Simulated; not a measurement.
**GeH4O2: molecular dynamics**

Purpose: to follow the molecule's vibrations and see whether its bonds hold. The start is relaxed first. Runs: 250 steps of 0.5 fs under a Langevin thermostat, set from 1000 K to 2000 K by a schedule; 40 steps of 2 fs under a Nosé-Hoover thermostat at 200 K. SMILES of the start: [OH][GeH2][OH].

Method: RKS r2SCAN/def2-SVP.

### Step 1. The structure to begin with

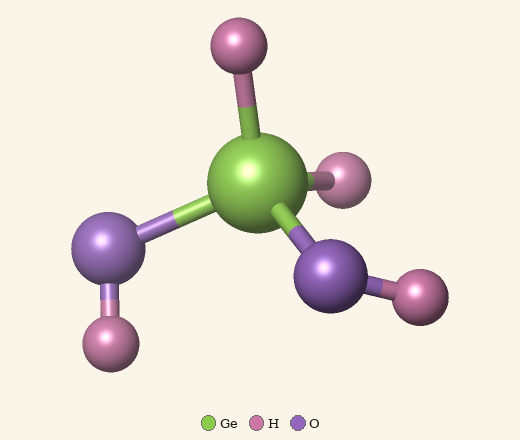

Start, viewed from a chosen angle; germanium green, hydrogen pink, oxygen purple.

Coordinates:

```xyz
7

Ge    0.0000    0.0000    0.0000
H     0.0000    0.0000    1.5500
O     1.6691    0.0000   -0.5894
H     1.9855   -0.9521   -0.7061
H    -0.7300    1.2648   -0.5162
O    -0.8337   -1.4443   -0.5894
H    -1.2883   -1.9100    0.1830
```

### Step 2. Preparing the start

The input, input.yaml:

```yaml
crystal:
  periodic: [false, false, false]
  atoms:
    - { symbol: Ge, position_ang: [0.0, 0.0, 0.0] }
    - { symbol: H, position_ang: [0.0, 0.0, 1.55] }
    - { symbol: O, position_ang: [1.6691, 0.0, -0.5894] }
    - { symbol: H, position_ang: [1.9855, -0.9521, -0.7061] }
    - { symbol: H, position_ang: [-0.73, 1.2648, -0.5162] }
    - { symbol: O, position_ang: [-0.8337, -1.4443, -0.5894] }
    - { symbol: H, position_ang: [-1.2883, -1.91, 0.183] }
basis:
  gaussian: { orbitals: def2-SVP }
hamiltonian:
  xc: r2scan
relax:
  f_tol: 0.02
  max_steps: 40
```

On the command line:

```
$ dft run input.yaml --threads 2 --pin off --max-ram 3072MiB --backend cpu --events-out ev --progress --plain --runs-dir out
```

The program printed, cut to the lines that bear on the results:

```text
Warning: RAYON_NUM_THREADS=2 ignored (pool sized by the plan → 2); use --threads N
[...]
Functional definition: r2SCAN
[...]
869 factors; their error is unknown
[...]
mean field -60665.67904404 eV, -2229.4225841943 hartree, gradient 2.2e-5 eV, S^2 0.000000; 0 other end points of the search recorded, 0 dependent functions left out
[...]
reference -60665.67905273 eV, -2229.4225845135 hartree; 26, 26 occupied and 54, 54 virtual orbitals, 869 factors
relax step   1: F+E_penalty+E_count = -60665.67904404 eV  Δ(F+E_penalty+E_count) = +0.000e0 eV  max|allowed force component| = 1.827e0 eV/Å  Δτ_max = 0.0000 Å  (25 SCF iters, accepted)
[...]
relax step   3: F+E_penalty+E_count = -60665.80524996 eV  Δ(F+E_penalty+E_count) = -1.181e-2 eV  max|allowed force component| = 1.077e-1 eV/Å  Δτ_max = 0.0232 Å  (25 SCF iters, accepted)
[...]
relax step   5: F+E_penalty+E_count = -60665.80940237 eV  Δ(F+E_penalty+E_count) = -3.795e-3 eV  max|allowed force component| = 4.721e-2 eV/Å  Δτ_max = 0.0151 Å  (24 SCF iters, accepted)
[...]
relax step   7: F+E_penalty+E_count = -60665.81059271 eV  Δ(F+E_penalty+E_count) = -6.832e-4 eV  max|allowed force component| = 1.458e-1 eV/Å  Δτ_max = 0.0371 Å  (25 SCF iters, accepted)
[...]
relax step   9: F+E_penalty+E_count = -60665.81273740 eV  Δ(F+E_penalty+E_count) = -2.145e-3 eV  max|allowed force component| = 6.194e-2 eV/Å  Δτ_max = 0.0644 Å  (27 SCF iters, accepted)
[...]
relax step  10: F+E_penalty+E_count = -60665.81040560 eV  Δ(F+E_penalty+E_count) = +2.332e-3 eV  max|allowed force component| = 1.692e-1 eV/Å  Δτ_max = 0.0289 Å  (25 SCF iters, rejected (line search))
[...]
relax step  11: F+E_penalty+E_count = -60665.81325202 eV  Δ(F+E_penalty+E_count) = -5.146e-4 eV  max|allowed force component| = 1.948e-2 eV/Å  Δτ_max = 0.0141 Å  (25 SCF iters, accepted)
[...]
869 factors; their error is unknown
mean field -60665.81410571 eV, -2229.4275476192 hartree, gradient 7.5e-6 eV, S^2 0.000000; 0 other end points of the search recorded, 0 dependent functions left out
[...]
reference -60665.81411437 eV, -2229.4275479375 hartree; 26, 26 occupied and 54, 54 virtual orbitals, 869 factors
```

### Step 3. The output, continued: start relaxed

Output, continued, cut to the lines that bear on the results:

```text
relax step  12: F+E_penalty+E_count = -60665.81410571 eV  Δ(F+E_penalty+E_count) = -8.537e-4 eV  max|allowed force component| = 6.641e-2 eV/Å  Δτ_max = 0.0491 Å  (28 SCF iters, accepted)
[...]
relax step  14: F+E_penalty+E_count = -60665.81493410 eV  Δ(F+E_penalty+E_count) = -8.284e-4 eV  max|allowed force component| = 3.364e-2 eV/Å  Δτ_max = 0.0365 Å  (25 SCF iters, accepted)
[...]
relax step  16: F+E_penalty+E_count = -60665.81413781 eV  Δ(F+E_penalty+E_count) = +1.631e-3 eV  max|allowed force component| = 3.402e-1 eV/Å  Δτ_max = 0.0553 Å  (28 SCF iters, rejected (line search))
[...]
relax step  18: F+E_penalty+E_count = -60665.81631183 eV  Δ(F+E_penalty+E_count) = -1.359e-4 eV  max|allowed force component| = 8.462e-2 eV/Å  Δτ_max = 0.0271 Å  (25 SCF iters, accepted)
[...]
reference -60665.81691454 eV, -2229.4276508419 hartree; 26, 26 occupied and 54, 54 virtual orbitals, 869 factors
Total energy: -60665.81691454 eV, -2229.4276508419 hartree
Atom 0 at    -0.057837     0.025750     0.011508 Å, force     0.001880     0.004072     0.001380 eV/Å
Atom 1 at     0.121892    -0.008025     1.544124 Å, force     0.000988    -0.002021    -0.000997 eV/Å
Atom 2 at     1.526340    -0.144244    -0.780273 Å, force     0.013545    -0.018929     0.008386 eV/Å
Atom 3 at     2.065343    -0.852816    -0.404981 Å, force    -0.014295     0.018827    -0.007363 eV/Å
Atom 4 at    -0.647407     1.305063    -0.564282 Å, force     0.000315    -0.001232    -0.000056 eV/Å
Atom 5 at    -1.173423    -1.271234    -0.478244 Å, force    -0.003086    -0.015552     0.005328 eV/Å
Atom 6 at    -1.032308    -2.096094     0.004048 Å, force     0.000653     0.014835    -0.006678 eV/Å
Dipole moment:     0.152768    -0.291250     0.449979 e Å
```

Wall time 35 s (2 threads of Arm Neoverse V2, shared host); peak memory 0.16 GiB.

Relaxation path:

```
step  energy from step 1 (eV)  largest force component (eV/Å)
   1                   0.0000                          1.8273
   2                  -0.1144                          0.6141
   3                  -0.1262                          0.1077
   4                  -0.1266                          0.4124
   5                  -0.1304                          0.0472
   6                  -0.1309                          0.0486
   7                  -0.1315                          0.1458
  8x                  -0.1288                          0.3460
   9                  -0.1337                          0.0619
 10x                  -0.1314                          0.1692
  11                  -0.1342                          0.0195
  12                  -0.1351                          0.0664
 13x                  -0.1310                          0.5012
  14                  -0.1359                          0.0336
  15                  -0.1367                          0.0221
 16x                  -0.1351                          0.3402
  17                  -0.1371                          0.0149
  18                  -0.1373                          0.0846
  19                  -0.1377                          0.0034
  20                  -0.1379                          0.0189
```

Step 1 is the start. 4 steps were tried and not accepted (8, 10, 13, 16; marked x where the table lists them).

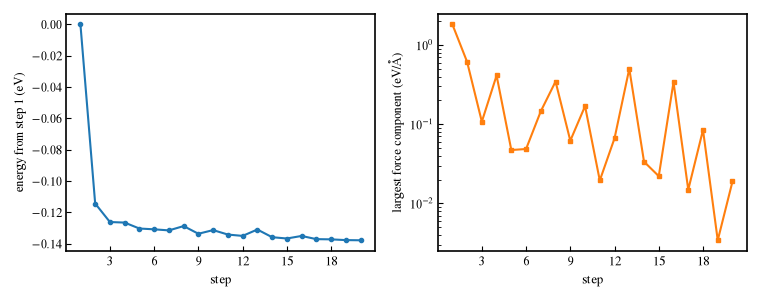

Energy and largest force along the relaxation.

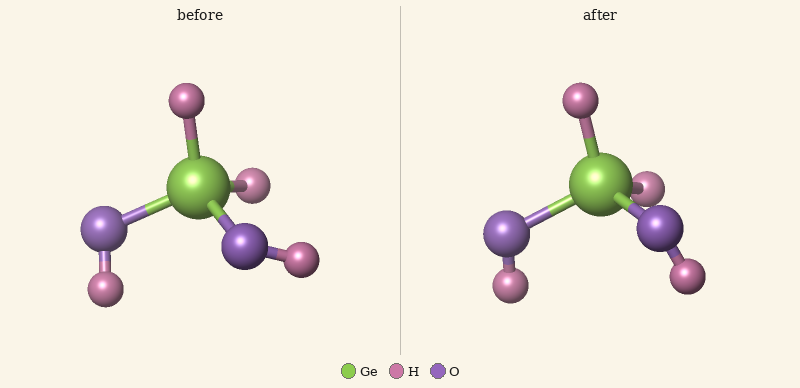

Before and after, at one scale.

After: Bond lengths: Ge1–H2 1.543 Å, Ge1–O3 1.779 Å, O3–H4 0.966 Å, Ge1–H5 1.522 Å, Ge1–O6 1.779 Å, O6–H7 0.966 Å. Angles: H2–Ge1–O3 109.6°, H2–Ge1–H5 116.1°, H2–Ge1–O6 109.3°, O3–Ge1–H5 104.9°, O3–Ge1–O6 111.5°, H5–Ge1–O6 105.4°, Ge1–O3–H4 113.2°, Ge1–O6–H7 113.2°.

### Step 4. Run 1

250 steps of 0.5 fs under a Langevin thermostat, set from 1000 K to 2000 K by a schedule, from the relaxed start.

The input, input.yaml:

```yaml
crystal:
  periodic: [false, false, false]
  atoms:
    - { symbol: Ge, position_ang: [-0.057837, 0.02575, 0.011508] }
    - { symbol: H, position_ang: [0.121892, -0.008025, 1.544124] }
    - { symbol: O, position_ang: [1.52634, -0.144244, -0.780273] }
    - { symbol: H, position_ang: [2.065343, -0.852816, -0.404981] }
    - { symbol: H, position_ang: [-0.647407, 1.305063, -0.564282] }
    - { symbol: O, position_ang: [-1.173423, -1.271234, -0.478244] }
    - { symbol: H, position_ang: [-1.032308, -2.096094, 0.004048] }
basis:
  gaussian: { orbitals: def2-SVP }
hamiltonian:
  xc: r2scan
md:
  timestep: 0.5
  n_steps: 250
  ensemble: nvt_langevin
  temperature: 1000.0
  initial_velocities: maxwell_boltzmann
  seed: 938604
  friction: 0.05
  temperature_schedule:
    - { n_steps: 62, end_temperature: 1000.0 }
    - { n_steps: 188, end_temperature: 2000.0 }
```

On the command line:

```
$ dft run input.yaml --threads 2 --pin off --max-ram 3072MiB --backend cpu --events-out ev --progress --plain --runs-dir out
```

The program printed, cut to the lines that bear on the results:

```text
Warning: RAYON_NUM_THREADS=2 ignored (pool sized by the plan → 2); use --threads N
[...]
[... 1 set-up line as earlier in the session ...]
[...]
869 factors; their error is unknown
[...]
mean field -60665.81688598 eV, -2229.4276497922 hartree, gradient 1.9e-5 eV, S^2 0.000000; 0 other end points of the search recorded, 0 dependent functions left out
[...]
reference -60665.81689469 eV, -2229.4276501122 hartree; 26, 26 occupied and 54, 54 virtual orbitals, 869 factors
md step     0: t =     0.00 fs  T =   857.1 K (target 1000.0 K)  F+E_penalty+E_count = -60665.81688598 eV  E_kin = 0.775560 eV  (25 SCF iters)
[...]
md step    18: t =     9.00 fs  T =   953.7 K (target 1000.0 K)  F+E_penalty+E_count = -60665.41767382 eV  E_kin = 0.862938 eV  (26 SCF iters)
[...]
md step    36: t =    18.00 fs  T =  1084.0 K (target 1000.0 K)  F+E_penalty+E_count = -60665.38212555 eV  E_kin = 0.980853 eV  (26 SCF iters)
[...]
md step    54: t =    27.00 fs  T =   689.6 K (target 1000.0 K)  F+E_penalty+E_count = -60665.09574718 eV  E_kin = 0.623980 eV  (26 SCF iters)
[...]
md step    72: t =    36.00 fs  T =   691.7 K (target 1050.5 K)  F+E_penalty+E_count = -60665.00976343 eV  E_kin = 0.625876 eV  (26 SCF iters)
md step    73: t =    36.50 fs  T =   618.2 K (target 1055.9 K)  F+E_penalty+E_count = -60664.99590122 eV  E_kin = 0.559389 eV  (26 SCF iters)
```

### Step 5. The log goes on: dynamics from the start

The log, continued, cut to the lines that bear on the results:

```text
md step    74: t =    37.00 fs  T =   561.3 K (target 1061.2 K)  F+E_penalty+E_count = -60664.97395577 eV  E_kin = 0.507842 eV  (26 SCF iters)
[...]
md step    98: t =    49.00 fs  T =  1511.2 K (target 1188.8 K)  F+E_penalty+E_count = -60665.54170173 eV  E_kin = 1.367337 eV  (25 SCF iters)
[...]
md step   122: t =    61.00 fs  T =   928.7 K (target 1316.5 K)  F+E_penalty+E_count = -60664.83449002 eV  E_kin = 0.840299 eV  (28 SCF iters)
[...]
md step   146: t =    73.00 fs  T =  1037.7 K (target 1444.1 K)  F+E_penalty+E_count = -60664.58618395 eV  E_kin = 0.938971 eV  (26 SCF iters)
[...]
md step   170: t =    85.00 fs  T =  2504.1 K (target 1571.8 K)  F+E_penalty+E_count = -60664.77809705 eV  E_kin = 2.265756 eV  (25 SCF iters)
md step   171: t =    85.50 fs  T =  2573.8 K (target 1577.1 K)  F+E_penalty+E_count = -60664.79435656 eV  E_kin = 2.328861 eV  (25 SCF iters)
```

### Step 6. The output, continued: dynamics from the start

Output, continued, cut to the lines that bear on the results:

```text
md step   172: t =    86.00 fs  T =  2073.5 K (target 1582.4 K)  F+E_penalty+E_count = -60664.80686896 eV  E_kin = 1.876176 eV  (26 SCF iters)
[...]
md step   191: t =    95.50 fs  T =  2692.2 K (target 1683.5 K)  F+E_penalty+E_count = -60665.11296485 eV  E_kin = 2.435991 eV  (28 SCF iters)
[...]
md step   210: t =   105.00 fs  T =  1855.6 K (target 1784.6 K)  F+E_penalty+E_count = -60664.32186403 eV  E_kin = 1.678968 eV  (30 SCF iters)
[...]
md step   229: t =   114.50 fs  T =  2216.7 K (target 1885.6 K)  F+E_penalty+E_count = -60664.92422573 eV  E_kin = 2.005695 eV  (26 SCF iters)
[...]
md step   248: t =   124.00 fs  T =  1727.5 K (target 1986.7 K)  F+E_penalty+E_count = -60664.75577581 eV  E_kin = 1.563058 eV  (25 SCF iters)
md step   249: t =   124.50 fs  T =  1905.4 K (target 1992.0 K)  F+E_penalty+E_count = -60664.90172987 eV  E_kin = 1.724019 eV  (27 SCF iters)
[...]
md step   250: t =   125.00 fs  T =  2146.1 K (target 1997.3 K)  F+E_penalty+E_count = -60665.00083655 eV  E_kin = 1.941789 eV  (27 SCF iters)
Total energy: -60665.00084565 eV, -2229.3976608631 hartree
Atom 0 at    -0.013431    -0.494478     0.051566 Å, force     3.220672     0.402665    -0.461298 eV/Å
Atom 1 at     0.026520    -0.648748     1.652308 Å, force     0.241059     0.664753    -1.063220 eV/Å
Atom 2 at     1.718894    -0.349541    -0.725980 Å, force    -2.156993    -1.639333     2.279590 eV/Å
Atom 3 at     2.252186     0.162812    -1.316287 Å, force    -0.278964     0.916581    -0.473484 eV/Å
Atom 4 at    -0.795559     0.573595    -0.693112 Å, force    -0.458583     0.097011     0.256867 eV/Å
Atom 5 at    -0.610422    -2.056894    -0.396490 Å, force    -0.014472    -2.076580    -0.761028 eV/Å
Atom 6 at    -0.074912    -2.895332    -0.456691 Å, force    -0.552719     1.634902     0.222572 eV/Å
Dipole moment:     0.058653     0.109698     0.002120 e Å
```

Run time: 7.1 min. Hardware: 2 threads of Arm Neoverse V2, shared host; peak memory 0.15 GiB.

### Step 7. What the atoms did

One step in 10; energies are changes from step 0:

```
time (fs)  T (K)  potential energy change (meV/atom)
      0.0    857                                 0.0
      5.0    887                                40.1
     10.0    521                                81.6
     15.0    845                               123.9
     20.0   1155                                74.7
     25.0    976                                85.3
     30.0    589                               112.5
     35.0    584                               116.2
     40.0    835                                97.9
     45.0    881                                59.3
     50.0   1553                                52.1
     55.0    786                               145.4
     60.0    740                               163.8
     65.0   1810                                56.7
     70.0   1408                               117.1
     75.0   1592                               208.8
     80.0   1898                               248.5
     85.0   2504                               148.4
     90.0   1693                               129.5
     95.0   2620                                80.1
    100.0   2035                               148.4
    105.0   1856                               213.6
    110.0   2220                               130.8
    115.0   1848                               131.6
    120.0   1577                               252.4
    125.0   2146                               116.6
```

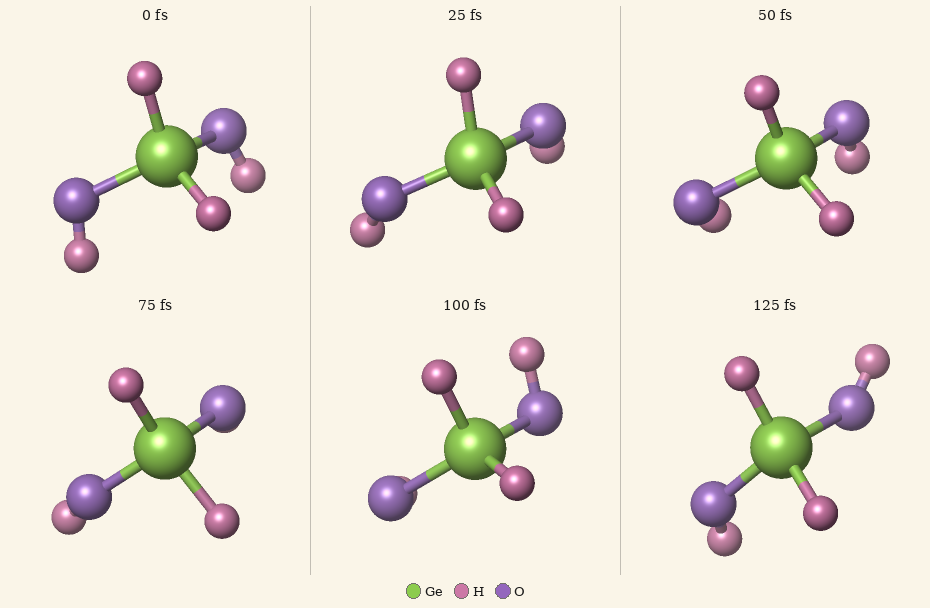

Six frames of the run, seen from a free direction. Sticks join atoms within a bonding distance in each frame.

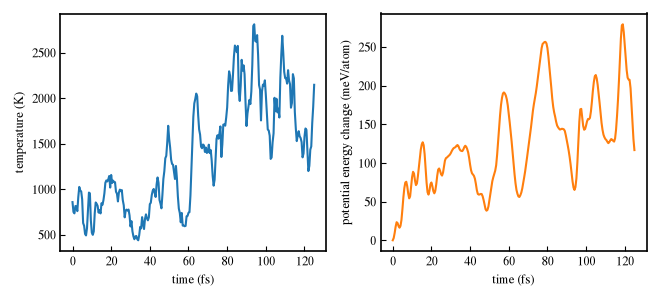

Time series of the run, each on its own scale.

(Continued in part 2 of 2.)
